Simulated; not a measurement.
A series of calculations on C$_{2}$H$_{10}$OSSi

Part 1: Relaxation

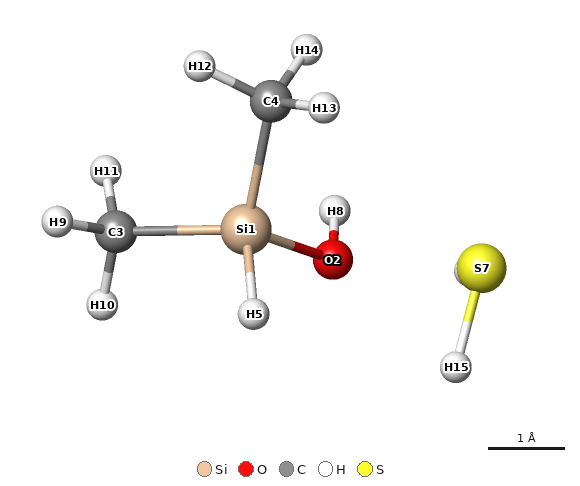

This is the input geometry for a relaxation of C2H10OSSi. The picture is a ball-and-stick view, seen at a tilt.

The run was meant to prepare an end point of a later path (reaction) calculation, from a guessed geometry; whether the relaxed structure still is that end point isn't judged here.

These are results of RKS PBE0-D4/def2-SVP, not measurements.

The input:
```yaml
crystal:
  periodic: [false, false, false]
  atoms:
    - { symbol: Si, position_ang: [0.026689, -0.401639, 0.008086] }
    - { symbol: O, position_ang: [1.443203, 0.179352, -0.80726] }
    - { symbol: C, position_ang: [-0.546748, -1.961038, -0.873348] }
    - { symbol: C, position_ang: [-1.354906, 0.868734, 0.01162] }
    - { symbol: H, position_ang: [0.496, -0.772658, 1.373893] }
    - { symbol: H, position_ang: [1.951079, 1.800295, 0.692891] }
    - { symbol: S, position_ang: [1.451265, 2.132123, 1.909796] }
    - { symbol: H, position_ang: [1.275534, 0.440492, -1.719169] }
    - { symbol: H, position_ang: [-1.376729, -2.433501, -0.323571] }
    - { symbol: H, position_ang: [0.275338, -2.689482, -0.941148] }
    - { symbol: H, position_ang: [-0.903366, -1.752431, -1.8948] }
    - { symbol: H, position_ang: [-2.341808, 0.369645, 0.016849] }
    - { symbol: H, position_ang: [-1.272493, 1.524221, 0.895221] }
    - { symbol: H, position_ang: [-1.302866, 1.519368, -0.882145] }
    - { symbol: H, position_ang: [2.179708, 1.176421, 2.532885] }
basis:
  gaussian: { orbitals: def2-SVP }
hamiltonian:
  xc: pbe0
  dispersion: d4
relax:
  f_tol: 0.03
  max_steps: 50
output:
  orbitals: {}
```

Command:
```bash
dft run input.yaml --threads 4 --pin off --max-ram 5120MiB --backend cpu --events-out ev --progress --plain --runs-dir out
```

> Predict the outcome.

The largest move after the best rigid fit is that of S7, 0.56 Å. Largest moves by element: S 0.56 Å, H 0.51 Å, O 0.21 Å, C 0.16 Å, Si 0.12 Å. Near-neighbour distances that change, for instance: Si1–O2 1.735 → 1.689 Å, Si1–C3 1.881 → 1.873 Å, S7–H15 1.354 → 1.349 Å, C4–H12 1.106 → 1.102 Å. Bond angles that change, for instance: Si1–O2–H8 113.2° → 116.4°, C4–Si1–H5 113.5° → 110.8°, O2–Si1–C3 107.8° → 110.1°. Among other motions, groups turn about Si1–C4 by about 30°. Over 7 geometry steps the energy falls by 14.5 kJ/mol. Largest force component: 0.87 eV/Å at the start, 0.025 eV/Å at the end.

The structure at the end:

```xyz
15

Si   -0.0318   -0.5008   -0.0012
O     1.4082    0.1384   -0.6094
C    -0.5688   -1.9721   -1.0281
C    -1.3660    0.8073    0.0623
H     0.3427   -0.9430    1.3744
H     1.9402    1.6380    0.7388
S     1.8634    2.4966    1.7878
H     1.3889    0.4467   -1.5202
H    -1.4548   -2.4516   -0.5817
H     0.2309   -2.7261   -1.0877
H    -0.8360   -1.6725   -2.0544
H    -2.2858    0.4081    0.5188
H    -1.0228    1.6625    0.6651
H    -1.6230    1.1717   -0.9456
H     2.0149    1.4966    2.6809
```

The end point in the same view:

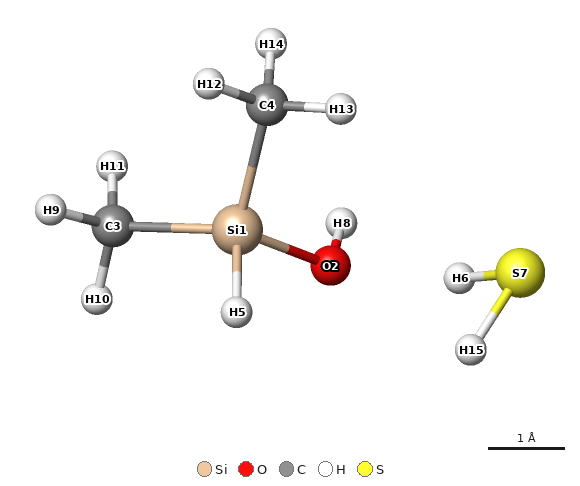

Limits of the set-up: the start holds two separate molecules, 2.3 Å apart at their closest, whose relative position is a soft coordinate.

Part 2: Relaxation

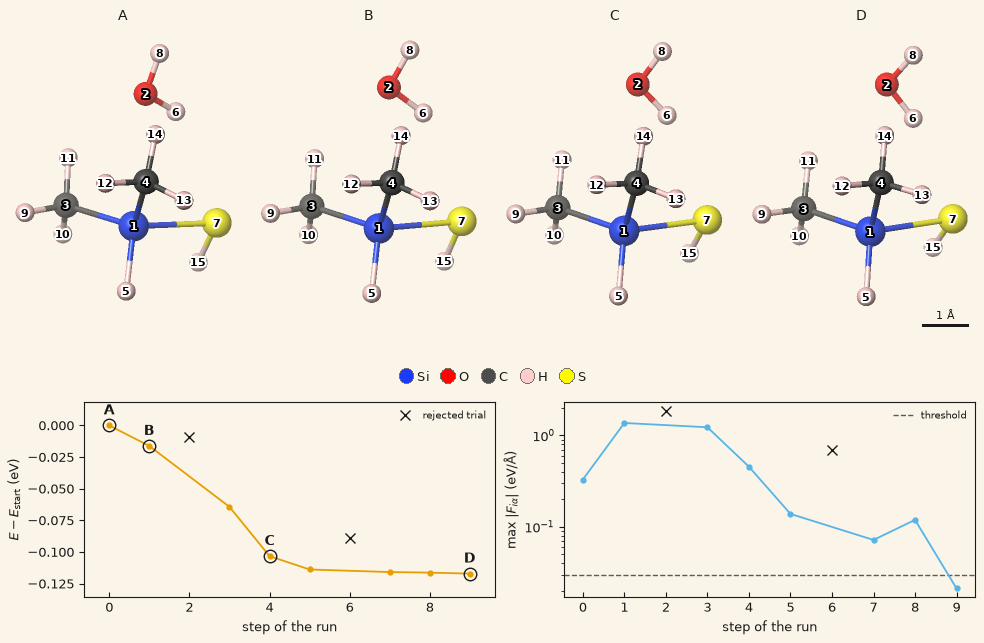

Frames of a relaxation of C$_{2}$H$_{10}$OSSi, marked on the history of the run. A ball-and-stick model, seen from a free direction.

The run was meant to prepare an end point of a later path (reaction) calculation, from a guessed geometry; whether the relaxed structure still is that end point isn't judged here.

Theory: RKS PBE0-D4/def2-SVP. Set-up: no spin polarisation; force threshold 0.03 eV/Å; at most 50 steps.

> Describe the path.

H15 moves most after the best rigid fit: 0.36 Å. By element the largest moves are H 0.36 Å, O 0.34 Å, Si 0.13 Å, S 0.10 Å, C 0.09 Å. Among the contacts that change: Si1–S7 2.167 → 2.184 Å, Si1–H5 1.501 → 1.496 Å. Among the angles between lasting bonds that change: C3–Si1–C4 116.3° → 112.4°, C3–Si1–H5 106.7° → 110.6°, C4–Si1–H5 108.2° → 111.5°. After 7 accepted moves (9 points after the start) the energy has fallen by 0.117 eV. Largest force component: 0.33 eV/Å at the start, 0.021 eV/Å at the end. The line search rejected the trial steps at points 2, 6 of the run, counted from 0. The run took 41 s on 4 threads of Arm Neoverse N1, with other jobs on the host, peak memory 0.33 GiB. From step 0 to 1: O2 moves most (0.20 Å), energy −0.016 eV. From step 1 to 4: H15 moves most (0.19 Å), energy −0.087 eV. From step 4 to 9: H15 moves most (0.15 Å), energy −0.014 eV.

Limits of the set-up: the start holds two separate molecules, 2.3 Å apart at their closest, whose relative position is a soft coordinate.

Part 3: Path

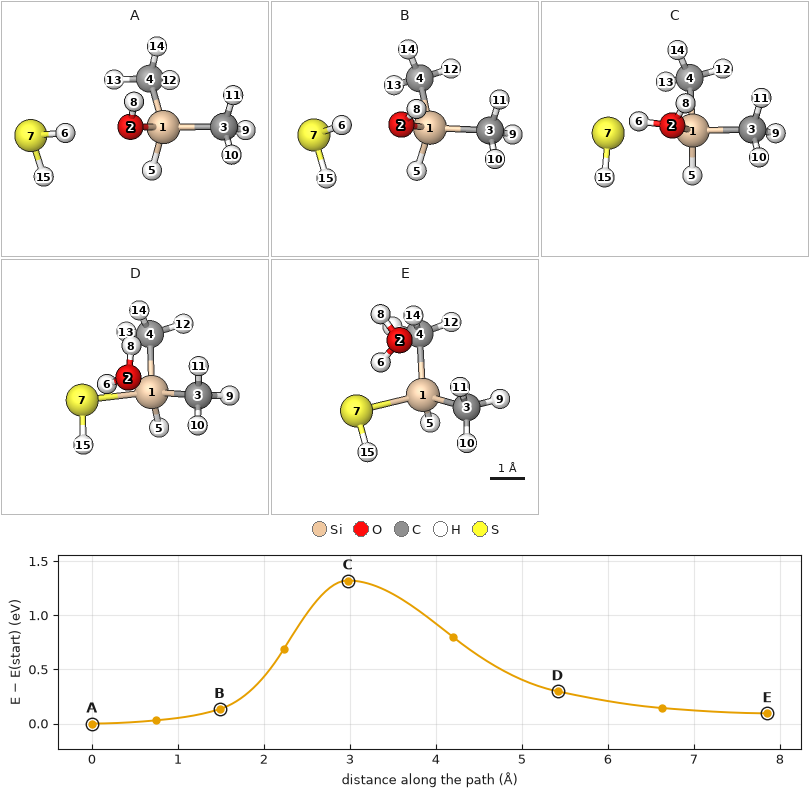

A search for the minimum-energy path of C₂H₁₀OSSi by the nudged elastic band. Images are numbered from 0 (start) to 8 (end). Frames A to E are images 0, 2, 4, 6, 8. A ball-and-stick model, seen from a free direction.

These are results of an electronic-structure code, RKS PBE0-D4/def2-SVP, not measurements. Set-up: 7 movable images; climbing image; force threshold 0.05 eV/Å; iteration limit 60; starting path through a guess of the saddle point.

Q: Read off the barrier and say what moves.

A: The energy climbs by 1.32 eV to image 4 and then falls by 1.23 eV, so the end point sits at +0.09 eV. Breaking: H6–S7 (1.36 → 1.95 at the top → 2.41 Å), Si1–O2 (1.69 → 1.96 at the top → 3.50 Å). Forming: O2–H6 (2.09 → 1.03 at the top → 0.97 Å), Si1–S7 (3.97 → 2.52 at the top → 2.18 Å). The band converged in 18 iterations. The largest component of the band force went from 8.5 to 0.035 eV/Å. The climbing image converged on the top of the path. Its vibrational analysis gives one imaginary mode (181i cm⁻¹), as a transition state must have.

Cost: 7.3 min on 4 threads of Arm Neoverse N1 (shared host), peak memory 0.35 GiB.
